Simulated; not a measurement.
**What NaGeCl3 (built on the sites of a database entry of CsGeBr3) distorts into**

Aim: this structure of NaGeCl3 (built on the sites of a database entry of CsGeBr3) is to be tested for unstable modes, and one is followed downhill.

Main program and level: unnamed code; DFT PBEsol, scalar-relativistic, plane waves, PAW.

The structure was built from a prototype and need not be the compound's stable phase.

## (1) The starting structure

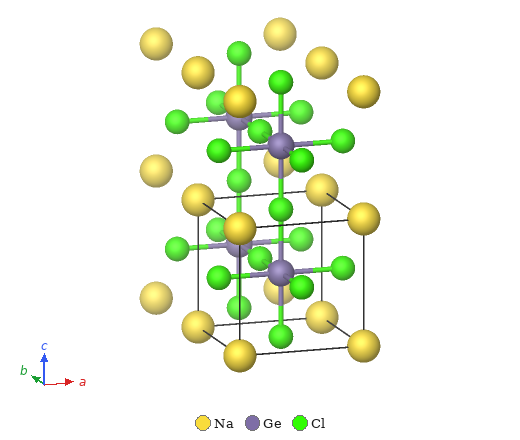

The cell as given, slightly off an axis (sodium yellow, germanium purple, chlorine green). 1×2×2 cells are drawn. Some periodic images of atoms are drawn too.

## (2) The dispersion

The cell comes from relaxations at this level that are not shown. Stability and thermal properties need the whole zone. Linear response on a 2×2×2 q mesh gives force constants as far as a supercell of that size would, and the tensors from the zone-centre run are typed in so that the long-range dipole term is interpolated apart.

The input, input.yaml:

```yaml
crystal:
  lattice:
    - [5.1317724219, 0.0, 0.0]
    - [0.0, 5.1317724219, 0.0]
    - [0.0, 0.0, 5.1317724219]
  atoms:
    - { symbol: Na, position: [0.0, 0.0, 0.0] }
    - { symbol: Ge, position: [0.5, 0.5, 0.5] }
    - { symbol: Cl, position: [0.5, 0.5, 0.0] }
    - { symbol: Cl, position: [0.5, 0.0, 0.5] }
    - { symbol: Cl, position: [0.0, 0.5, 0.5] }
kpoints:
  mp_grid: { grid: [6, 6, 6] }
hamiltonian:
  xc: pbesol
scf:
  occupations: { method: fixed }
output:
  eigenvalues: true
phonons:
  method: dfpt
  qmesh: [2, 2, 2]
  temperatures: { t_max: 1000, t_step: 50 }
  qpath:
    path:
      - [[0.0, 0.0, 0.0], [0.0, 0.5, 0.0], [0.5, 0.5, 0.0], [0.0, 0.0, 0.0], [0.5, 0.5, 0.5], [0.0, 0.5, 0.0]]
      - [[0.5, 0.5, 0.5], [0.5, 0.5, 0.0]]
    npoints: 10
  non_analytic_term:
    high_frequency_dielectric_tensor: [[7.4418, 0.0, 0.0], [0.0, 7.4418, 0.0], [0.0, 0.0, 7.4418]]
    born_effective_charges:
      - { species: Na, tensor: [[1.3111, 0.0, 0.0], [0.0, 1.3111, 0.0], [0.0, 0.0, 1.3111]] }
      - { species: Ge, tensor: [[5.0442, 0.0, 0.0], [0.0, 5.0442, 0.0], [0.0, 0.0, 5.0442]] }
      - { species: Cl, tensor: [[-0.548, 0.0, 0.0], [0.0, -0.548, 0.0], [0.0, 0.0, -5.2593]] }
      - { species: Cl, tensor: [[-0.548, 0.0, 0.0], [0.0, -5.2593, 0.0], [0.0, 0.0, -0.548]] }
      - { species: Cl, tensor: [[-5.2593, 0.0, 0.0], [0.0, -0.548, 0.0], [0.0, 0.0, -0.548]] }
    source: "zone-centre run at this cell"
```

Command:

```
$ dft run input.yaml --threads 8 --pin off --max-ram 14336MiB --backend cpu --events-out ev --progress --plain --runs-dir out
```

Numbers of over 12 decimals in the logs are rounded to 6 here.

Output:

```text
Engine: dft, aarch64-unknown-linux-gnu
Pseudopotentials: kind: paw
Pseudopotential: Na, paw, valence charge 9, recommended cutoff 420 eV (normal), Na.paw
Pseudopotential: Ge, paw, valence charge 14, recommended cutoff 420 eV (normal), Ge.paw
Pseudopotential: Cl, paw, valence charge 7, recommended cutoff 420 eV (normal), Cl.paw
Functional definition: PBEsol
  exchange = pbesol_x
  correlation = pbesol_c
Crystal: 5 atoms, lattice volume = 135.146 Å³
Basis set: ecut = 420 eV, 2601 PW (Γ), exchange–correlation on 72×72×72 points (8 copies of the dense FFT grid, shifted against one another)
Bands: 27, of which v1, the nominal top of the filled ones, is band 22 counted from 1 (21 counted from 0)
Symmetry: 48 space group operations
k-points: 20 of 216
Non-local potential: Na, projectors of the file, l = 0: 3, l = 1: 2, l = 2: 1
Non-local potential: Ge, projectors of the file, l = 0: 2, l = 1: 2, l = 2: 3, l = 3: 1
Non-local potential: Cl, projectors of the file, l = 0: 2, l = 1: 2, l = 2: 2
PAW form: soft (Blöchl's): semilocal exchange-correlation on the pseudo side does not see the compensation charge
PAW frozen core: Na, regenerated for the run's functional, and the local potential with it (the file was generated under x = pbe(κ = 0.804, μ = 0.219515), c = pbe(β = 0.066725))
PAW frozen core: Ge, regenerated for the run's functional, and the local potential with it (the file was generated under x = pbe(κ = 0.804, μ = 0.219515), c = pbe(β = 0.066725))
PAW frozen core: Cl, regenerated for the run's functional, and the local potential with it (the file was generated under x = pbe(κ = 0.804, μ = 0.219515), c = pbe(β = 0.066725))
PAW one-centre angular grid: Na, 110 points (default); XC on 64 Gauss nodes
PAW one-centre angular grid: Ge, 590 points (default); XC on 64 Gauss nodes
PAW one-centre angular grid: Cl, 110 points (default); XC on 64 Gauss nodes
Initial density: superposition of atomic densities (neutral atoms: chi_scale 0, normalization atom), corrected by the library's trained network
Initial wavefunctions: pseudopotential atomic-orbital guess
Functional: x = pbesol(κ = 0.804, μ = 0.123457), c = pbesol(β = 0.046)
SCF iter   1: F=—  HF=-8917.146432 eV  |F-HF|=—  |Δ(HF+E_count)|=         —  Δρ=2.62e-3  dr2=1.07e-2  ethr=1.77e-3  ⟨swp⟩=4.7  Hψ=2017  notcnv=0  defer=43
preconditioner: auto → Resta (q_TF=auto, 2.263 Å⁻¹)  ε∞=3.4  [insulator: Δε(μ)=0.340 eV  Ē_g=10.564 eV  n_scr=26 (ndim 8)  ℏωp=16.3 eV  f_vac=0.182  ε∞_Penn≈3.4]
SCF iter   2: F=—  HF=-8917.140601 eV  |F-HF|=—  |Δ(HF+E_count)|=   5.83e-3  Δρ=1.29e-3  dr2=2.56e-3  ethr=2.44e-5  ⟨swp⟩=2.1  Hψ=1006  notcnv=0  defer=58
SCF iter   3: F=—  HF=-8917.139951 eV  |F-HF|=—  |Δ(HF+E_count)|=   6.49e-4  Δρ=2.37e-4  dr2=1.32e-4  ethr=5.81e-6  ⟨swp⟩=3.0  Hψ=999  notcnv=0  defer=57
SCF iter   4: F=—  HF=-8917.139937 eV  |F-HF|=—  |Δ(HF+E_count)|=   1.43e-5  Δρ=1.07e-4  dr2=2.07e-5  ethr=2.99e-7  ⟨swp⟩=2.0  Hψ=973  notcnv=0  defer=48
SCF iter   5: F=—  HF=-8917.139934 eV  |F-HF|=—  |Δ(HF+E_count)|=   2.64e-6  Δρ=4.87e-5  dr2=3.76e-6  ethr=4.71e-8  ⟨swp⟩=2.0  Hψ=960  notcnv=0  defer=21
SCF iter   6: F=—  HF=-8917.139934 eV  |F-HF|=—  |Δ(HF+E_count)|=   6.58e-7  Δρ=1.67e-5  dr2=6.15e-7  ethr=8.55e-9  ⟨swp⟩=2.0  Hψ=926  notcnv=0  defer=20
SCF iter   7: F=—  HF=-8917.139934 eV  |F-HF|=—  |Δ(HF+E_count)|=   2.73e-8  Δρ=6.11e-6  dr2=4.64e-8  ethr=1.40e-9  ⟨swp⟩=2.0  Hψ=940  notcnv=0  defer=20
SCF iter   8: F=—  HF=-8917.139934 eV  |F-HF|=—  |Δ(HF+E_count)|=   1.32e-8  Δρ=3.17e-6  dr2=7.87e-9  ethr=1.06e-10  ⟨swp⟩=2.0  Hψ=948  notcnv=0  defer=20
SCF iter   9: F=—  HF=-8917.139934 eV  |F-HF|=—  |Δ(HF+E_count)|=   2.40e-9  Δρ=3.53e-7  dr2=1.39e-10  ethr=1.79e-11  ⟨swp⟩=2.0  Hψ=878  notcnv=0  defer=20
SCF iter  10: F=-8917.139934 eV  HF=-8917.139934 eV  |F-HF|=3.64e-12  |Δ(HF+E_count)|=  2.80e-10  Δρ=5.69e-8  dr2=4.75e-12  ethr=1.00e-12  ⟨swp⟩=10.1  Hψ=3289  notcnv=0
SCF 1 converged in 10 iterations: F = -8917.139934 eV  dr2 = 4.75e-12
  greatest PAW one-centre occupation: 0.999 electrons in one spin orbital (limit 2), on the Na atom at site 0 (counted from 0), in its partial waves of l = 0
NSCF: frozen V_eff on 20 k-points
NSCF: frozen V_eff on 64 k-points
DFPT response loops at q = (0, 0, 0) (fractional): preconditioner auto → none (the input reference at scf.mixing.eps_inf says where Resta's filter doesn't serve); β = 0.50; Broyden in place of MSR1
NSCF: frozen V_eff on 128 k-points
DFPT response loops at q = (0, 0, -0.5) (fractional): mixed as the last ones told, above
NSCF: frozen V_eff on 128 k-points
DFPT response loops at q = (0, -0.5, -0.5) (fractional): mixed as the last ones told, above
NSCF: frozen V_eff on 128 k-points
DFPT response loops at q = (-0.5, -0.5, -0.5) (fractional): mixed as the last ones told, above
SCF converged after 10 iterations
Free energy (F): -8917.139934 eV
Harris-Foulkes:  -8917.139934 eV  (|F-HF|=3.64e-12)
Internal energy: -8917.139934 eV  (E = F + TS)
E sigma→0 (E₀):  -8917.139934 eV
Fermi energy:    4.558394 eV
--- Per-component energies (eV) ---
  E_band       = -513.575533
  E_kinetic    = 711.673745
  E_local      = -5097.437225  (includes V_loc(G=0)·N_el)
  E_nonlocal   = 616.422522
  E_hartree    = 2031.809197
  E_xc         = -430.654039
  E_vxc        = -477.304268  (∫ρ·V_xc dr)
  E_paw        = -4150.472660  (= ΣΔE_a)
  E_vpaw       = -330.549203  (= ΣTr[D̂ρ^β])
  E_aug_tail   = 0.000532  (compensation charges beyond the density's cutoff)
  E_ewald      = -2599.689931
  E_core_change = 1.207926  (= ΣΔE_core)
  E_smearing   = -0.000000  (= −TS)
  E_closure    = 0.000000  (closes the sum)
  Σ components = -8917.139934   (vs F -8917.139934, Δ=0.00e0)
--- Band table (eV; the first three rows and the last of 20) ---
  k-point 0: bands = [... 18 lower, 0.7072, 0.7881, 0.7881, 0.7881, 5.4204, 9.4726, 9.4726, 9.4818, ... 1 higher]
  k-point 1: bands = [... 18 lower, 0.6640, 0.7651, 0.7651, 0.8284, 5.7173, 9.0287, 9.2767, 9.4144, ... 1 higher]
  k-point 2: bands = [... 18 lower, 0.5804, 0.7638, 0.7638, 1.3674, 6.4483, 7.1180, 8.5864, 9.4073, ... 1 higher]
  k-point 19: bands = [... 18 lower, 1.3598, 1.3598, 1.3598, 4.5584, 4.9194, 4.9194, 4.9194, 6.3895, ... 1 higher]
--- Phonons (Γ-DFPT): 4 representative perturbations + reference (Σ response iterations 12) ---
  ASR residual: 3.311e-5 → 0.000e0 eV/Å²; symmetrization residual: 2.271e-6 eV/Å²
  ASR residual per site (eV/Å²): 1.76e-5 5.79e-6 3.31e-5 3.31e-5 3.31e-5
  Γ frequencies (cm⁻¹): -90.60 -90.60 -90.60 -45.97 -45.97 -45.97 0.00 0.00 0.00 26.85 26.85 26.85 91.47 91.47 91.47
--- Phonons (arbitrary-q DFPT): 4 irreducible q on the 2×2×2 mesh ---
  q = [0.0000, 0.0000, 0.0000] (star 1, of the zone-centre solve; hermiticity 8.53e-6, symmetrization 1.01e-10): -90.60 -90.60 -90.60 -45.97 -45.97 -45.97 -0.00 -0.00 0.00 26.85 26.85 26.85 91.47 91.47 91.47
  q = [0.0000, 0.0000, -0.5000] (star 3, 9 solved perturbations in 504 linear systems a pass and spin channel, the states on 64 of 216 k-point pairs; hermiticity 5.55e-7, symmetrization 4.55e-9): -82.61 -82.61 -28.99 -28.99 15.52 15.52 52.21 64.32 65.66 67.71 67.71 82.93 82.93 183.46 257.21
  q = [0.0000, -0.5000, -0.5000] (star 3, 9 solved perturbations in 504 linear systems a pass and spin channel, the states on 64 of 216 k-point pairs; hermiticity 1.11e-6, symmetrization 1.53e-8): -80.23 -80.23 -75.06 -71.16 29.20 54.98 54.98 71.59 72.02 72.02 116.05 184.86 184.86 230.18 262.85
  q = [-0.5000, -0.5000, -0.5000] (star 1, 4 solved perturbations in 184 linear systems a pass and spin channel, the states on 64 of 216 k-point pairs; hermiticity 8.04e-7, symmetrization 1.81e-9): -84.12 -84.12 -84.12 -75.14 -75.14 -75.14 121.93 121.93 121.93 176.30 176.30 176.30 229.58 229.58 269.77
  sum rule: each row above includes the acoustic sum rule's correction from the zone centre's row sums; it moved no ω² by more than (0.50 cm⁻¹)²
  mesh force constants: q→R imaginary residual 8.27e-18; ASR residual 3.311e-5 → 0.000e0 eV/Å²; symmetrization residual 5.329e-15 eV/Å²
  interpolated dispersion: 63 rows × 15 modes
  density of states and harmonic sums: on the 12×12×12 q-mesh, interpolated from the force constants of a 2×2×2 supercell (with the dipole–dipole term of supplied tensors)
  largest difference from the sums on the solved wave vectors: F 9.57e-2 eV, S 9.60e-5 and C_V 4.79e-5 eV/K
  zero-point energy: 0.073201 eV/cell   skipped modes (ω ≤ 0): 414, of them read as no rigid motion or as one in doubt: 411 (4.844e0 modes/cell left out, lowest -90.60 cm⁻¹)   left out of the sums: 3.23e-1 of the cell's modes: C_V's classical limit lies that fraction below 3 k_B per atom; for a crystal, a wire or a layer, F and S can be off by more, and a phonons.interpolated_qmesh denser along its periods is the remedy for the sampling
```

Wall time 2 min (8 threads of Arm Neoverse N1, shared host); peak memory 1.1 GiB.

This step gave:

* gap on the k-mesh: 0.3610 eV
* volume per atom: 27.03 Å³
* sum-rule residual before enforcement: 3.31e-5 eV/Å²
* lowest frequency on the path: -90.60 cm⁻¹
* point group: m-3m
* highest frequency on the path or at a solved wavevector: 269.8 cm⁻¹
* highest optical mode at the zone centre (no LO-TO term): 91.47 cm⁻¹
* lowest optical zone-centre mode: -90.6 cm⁻¹
* lowest mode on the q mesh (acoustic modes at Γ apart): -90.6 cm⁻¹

Frequencies (cm⁻¹) solved at each irreducible wavevector; negative means imaginary. Frequencies by wavevector, by row:

| q in reciprocal lattice units | star | mode 1 | mode 2 | mode 3 | mode 4 | mode 13 | mode 14 | mode 15 |
| --- | --- | --- | --- | --- | --- | --- | --- | --- |
| 0 0 0 | 1 | -90.6 | -90.6 | -90.6 | -46 | 91.5 | 91.5 | 91.5 |
| 0 0 -0.5 | 3 | -82.6 | -82.6 | -29 | -29 | 82.9 | 183.5 | 257.2 |
| 0 -0.5 -0.5 | 3 | -80.2 | -80.2 | -75.1 | -71.2 | 184.9 | 230.2 | 262.9 |
| -0.5 -0.5 -0.5 | 1 | -84.1 | -84.1 | -84.1 | -75.1 | 229.6 | 229.6 | 269.8 |

Interpolated from a 2×2×2 q mesh, with the LO-TO term (at Γ the limit along the path; where Γ stands inside the path, tables give the limit on arrival). Phonon branches along the path, in cm⁻¹:

| point | branch 1 | branch 2 | branch 3 | branch 4 | branch 12 | branch 13 | branch 14 | branch 15 |
| --- | --- | --- | --- | --- | --- | --- | --- | --- |
| Γ | -91 | -91 | -88 | -46 | 91 | 92 | 92 | 239 |
| X | -83 | -83 | -29 | -29 | 83 | 83 | 184 | 257 |
| M | -80 | -80 | -75 | -71 | 185 | 185 | 230 | 263 |
| Γ | -91 | -91 | -88 | -46 | 91 | 92 | 92 | 239 |
| R | -84 | -84 | -84 | -75 | 176 | 230 | 230 | 270 |
| X | -83 | -83 | -29 | -29 | 83 | 83 | 184 | 257 |
| jump to R | -84 | -84 | -84 | -75 | 176 | 230 | 230 | 270 |
| M | -80 | -80 | -75 | -71 | 185 | 185 | 230 | 263 |

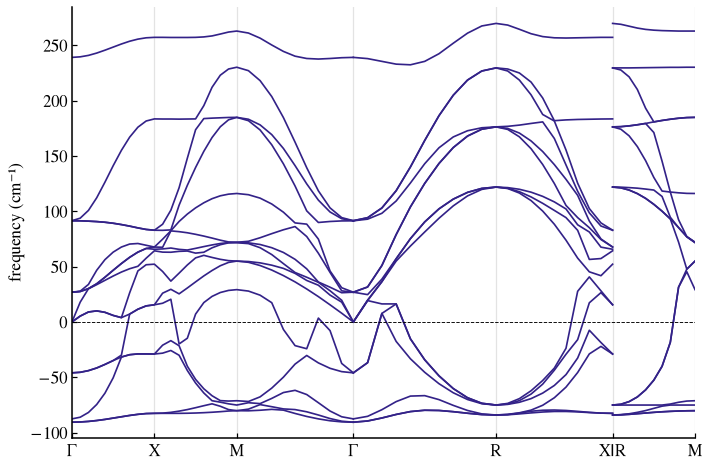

Phonon branches along the path.

Symmetry leaves 4 wavevectors to solve. The lowest mode among them, the acoustic zeros apart, lies at Γ and is imaginary, 90.6i cm⁻¹, so the energy falls along it.

## (3) The mode frozen in, largest atomic shift 0 Å

The mode followed lies at q = (-0.5, -0.5, -0.5) with frequency 84.1i cm⁻¹ and is 3-fold degenerate, one of the unstable modes though not the softest. At small amplitude the distorted cell has space group no. 166 by a symmetry search on the positions. The undistorted cell that holds it gives the zero of energy on the same k mesh.

System of this step: NaGeCl3 (built on the sites of a database entry of CsGeBr3). The structure is cubic, space group Pm-3m (No. 221). The conventional cell has a = 5.132 Å, b = 5.132 Å, c = 5.132 Å, α = 90.00°, β = 90.00°, γ = 90.00°. Na has 12 Cl at 3.63 Å nearest. Nearest to Ge lie 6 Cl at 2.57 Å. Nearest to Cl lie 2 Ge at 2.57 Å. Farther neighbours and most contacts between anions are not listed.

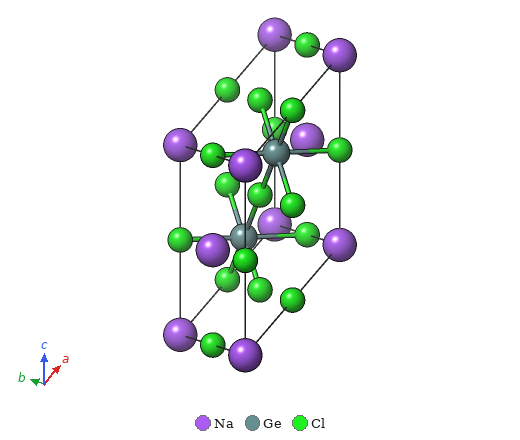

The cell of this step (sodium purple, germanium teal, chlorine green). Some periodic images of atoms are drawn too.

The input, input.yaml:

```yaml
crystal:
  lattice:
    - [5.1317724219, 5.1317724219, 0.0]
    - [5.1317724219, 0.0, 5.1317724219]
    - [5.1317724219, 0.0, -5.1317724219]
  atoms:
    - { symbol: Na, position: [0.0, 0.0, 0.0] }
    - { symbol: Na, position: [0.0, 0.5, 0.5] }
    - { symbol: Ge, position: [0.5, 0.25, 0.75] }
    - { symbol: Ge, position: [0.5, 0.75, 0.25] }
    - { symbol: Cl, position: [0.5, 0.0, 0.0] }
    - { symbol: Cl, position: [0.5, 0.5, 0.5] }
    - { symbol: Cl, position: [0.0, 0.5, 0.0] }
    - { symbol: Cl, position: [0.0, 0.0, 0.5] }
    - { symbol: Cl, position: [0.5, 0.0, 0.5] }
    - { symbol: Cl, position: [0.5, 0.5, 0.0] }
kpoints:
  mp_grid: { grid: [6, 6, 6] }
hamiltonian:
  xc: pbesol
scf:
  occupations: { method: gaussian, width: 0.02 }
output:
  forces: true
  stress: true
  eigenvalues: true
```

Output:

```text
[...]
Crystal: 10 atoms, lattice volume = 270.291 Å³
Basis set: ecut = 420 eV, 5209 PW (Γ), exchange–correlation on 100×100×100 points (8 copies of the dense FFT grid, shifted against one another)
Bands: 54, of which v1, the nominal top of the filled ones, is band 44 counted from 1 (43 counted from 0)
Symmetry: 96 space group operations
[...]
k-points: 16 of 216
[...]
k-point 0: bands = [... 40 lower, 1.3570, 1.3570, 1.3570, 4.5583, 4.9218, 4.9218, 4.9218, 5.4195, ... 4 higher]
  k-point 1: bands = [... 40 lower, 1.2651, 1.2651, 1.3080, 3.6083, 5.3074, 5.3074, 5.6435, 5.8494, ... 4 higher]
  k-point 2: bands = [... 40 lower, 1.1134, 1.1134, 1.1786, 2.5148, 6.2119, 6.2325, 6.2325, 6.8541, ... 4 higher]
  k-point 15: bands = [... 40 lower, 0.8557, 1.2057, 2.1835, 2.7063, 5.6556, 5.8917, 6.6962, 7.2862, ... 4 higher]
[key lines of the parts left out:]
SCF converged after 8 iterations
Free energy (F): -17834.300586 eV
Fermi energy:    4.739455 eV
P = ⅓ Tr σ = -0.0731 GPa (-0.731 kbar)
```

It took 4 s on 8 threads; peak memory 1 GiB; 27 s of CPU time.

Numbers from this step:

- pressure: -0.07314 GPa
- gap on the k-mesh: 0.3635 eV
- energy from the undistorted cell: 0 meV/atom

At this level the gap is 0.36 eV on the k-mesh of the self-consistent run, which can miss the band edges.

## (4) The mode frozen in, largest atomic shift 0.6 Å

The atoms are moved along the unstable eigenvector, the largest shift by 0.6 Å, with the cell fixed.

The input, input.yaml:

```yaml
crystal:
  lattice:
    - [5.1317724219, 5.1317724219, 0.0]
    - [5.1317724219, 0.0, 5.1317724219]
    - [5.1317724219, 0.0, -5.1317724219]
  atoms:
    - { symbol: Na, position: [0.0675030249, -0.0337515124, -0.1012545373] }
    - { symbol: Na, position: [-0.0675030249, 0.5337515124, 0.6012545373] }
    - { symbol: Ge, position: [0.5, 0.25, 0.75] }
    - { symbol: Ge, position: [0.5, 0.75, 0.25] }
    - { symbol: Cl, position: [0.5130864082, -0.0130864082, -0.0130864082] }
    - { symbol: Cl, position: [0.4869135918, 0.5130864082, 0.5130864082] }
    - { symbol: Cl, position: [0.0, 0.5, -0.0130864082] }
    - { symbol: Cl, position: [0.0, 0.0, 0.5130864082] }
    - { symbol: Cl, position: [0.4869135918, 0.0, 0.5130864082] }
    - { symbol: Cl, position: [0.5130864082, 0.5, -0.0130864082] }
kpoints:
  mp_grid: { grid: [6, 6, 6] }
hamiltonian:
  xc: pbesol
scf:
  occupations: { method: gaussian, width: 0.02 }
output:
  forces: true
  stress: true
  eigenvalues: true
```

Output:

```text
[...]
Crystal: 10 atoms, lattice volume = 270.291 Å³
Basis set: ecut = 420 eV, 5209 PW (Γ), exchange–correlation on 100×100×100 points (8 copies of the dense FFT grid, shifted against one another)
Bands: 54, of which v1, the nominal top of the filled ones, is band 44 counted from 1 (43 counted from 0)
Symmetry: 12 space group operations
[...]
k-points: 32 of 216
[...]
k-point 0: bands = [... 40 lower, 1.2440, 1.2440, 1.3140, 4.3762, 4.8371, 4.8643, 4.8643, 5.6159, ... 4 higher]
  k-point 1: bands = [... 40 lower, 1.1528, 1.1528, 1.2677, 3.5020, 5.2449, 5.2449, 5.6822, 5.8365, ... 4 higher]
  k-point 2: bands = [... 40 lower, 1.0046, 1.0046, 1.1504, 2.4636, 6.1600, 6.1600, 6.3601, 6.6567, ... 4 higher]
  k-point 31: bands = [... 40 lower, 0.9675, 0.9731, 2.0645, 2.1694, 5.8749, 6.0862, 7.2827, 7.3664, ... 4 higher]
[key lines of the parts left out:]
SCF converged after 8 iterations
Free energy (F): -17834.487766 eV
Fermi energy:    4.606649 eV
P = ⅓ Tr σ = 0.3270 GPa (3.270 kbar)
```

Run time: 7.1 s. Hardware: 8 threads; peak memory 1.1 GiB; 52 s of CPU time.

This step gave:

- pressure: 0.3270 GPa
- gap on the k-mesh: 0.4609 eV
- energy from the undistorted cell: -18.72 meV/atom

The energy, extrapolated to zero smearing, is -18.72 meV/atom against the undistorted cell.

The run ends at a pressure of 0.33 GPa, with forces up to 0.21 eV/Å.

## (5) Energy along the mode, all amplitudes (two of the runs are shown above)

An imaginary frequency means negative curvature, so the energy should fall and then rise again as anharmonic terms take over.

This step gave:

| Quantity | Value |
| --- | --- |
| depth at the lowest point sampled | 18.72 meV/atom |
| largest atomic shift at that point | 0.6 Å |

Energy from the parent against largest atomic shift:

| largest atomic shift (Å) | energy from the parent (meV/atom) |
| --- | --- |
| 0.000 | 0 |
| 0.040 | -0.106 |
| 0.080 | -0.422 |
| 0.140 | -1.28 |
| 0.220 | -3.12 |
| 0.320 | -6.39 |
| 0.450 | -11.8 |
| 0.600 | -18.7 |

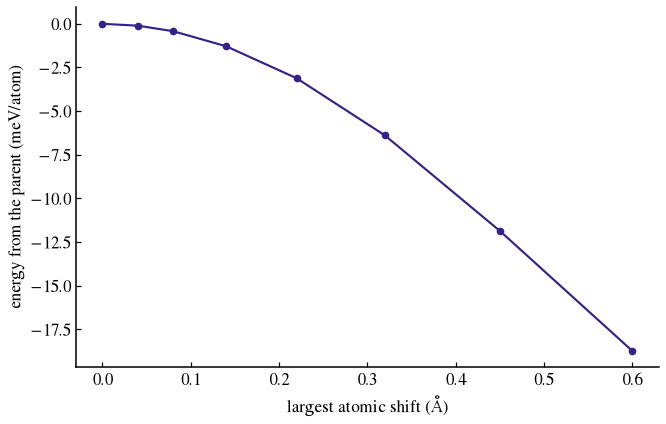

Energy from the parent against largest atomic shift.

Displacement at unit largest shift by atom:

| atom | x (Å) | y (Å) | z (Å) | size |
| --- | --- | --- | --- | --- |
| Na1 | -0.577 | 0.577 | 0.577 | 0.999 |
| Na2 | 0.577 | -0.577 | -0.577 | 0.999 |
| Ge3 | 0.000 | 0.000 | 0.000 | 0.000 |
| Ge4 | 0.000 | 0.000 | 0.000 | 0.000 |
| Cl5 | -0.112 | 0.112 | 0.000 | 0.158 |
| Cl6 | 0.112 | -0.112 | 0.000 | 0.158 |
| Cl7 | -0.112 | 0.000 | 0.112 | 0.158 |
| Cl8 | 0.112 | 0.000 | -0.112 | 0.158 |
| Cl9 | 0.000 | -0.112 | -0.112 | 0.158 |
| Cl10 | 0.000 | 0.112 | 0.112 | 0.158 |

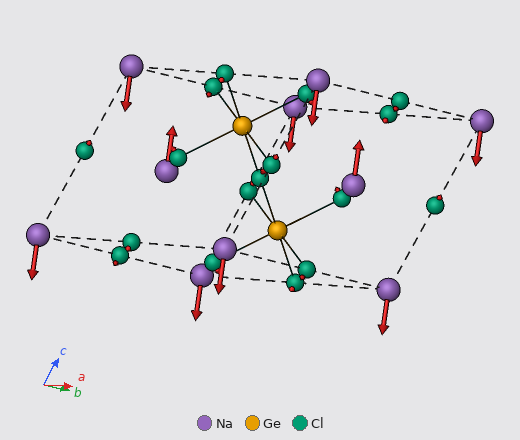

Displacement at unit largest shift as arrows, the longest 0.999 Å. Some periodic images of atoms are drawn too.

The lowest of the steps tried is the last one, at 0.6 Å, 18.7 meV/atom below the parent; the bottom of the well need not coincide with a step.

(Part 1 of 2 ends here.)

[Logs are printed without paths, hosts, clocks, repeated set-up lines and the standing remarks that a program may print on its own settings, such as how far it seeks lower states.]

[Hosts, paths, dates, database ids (printed as entryN), source tags and the programs' standing remarks are cut or masked in the printed files.]
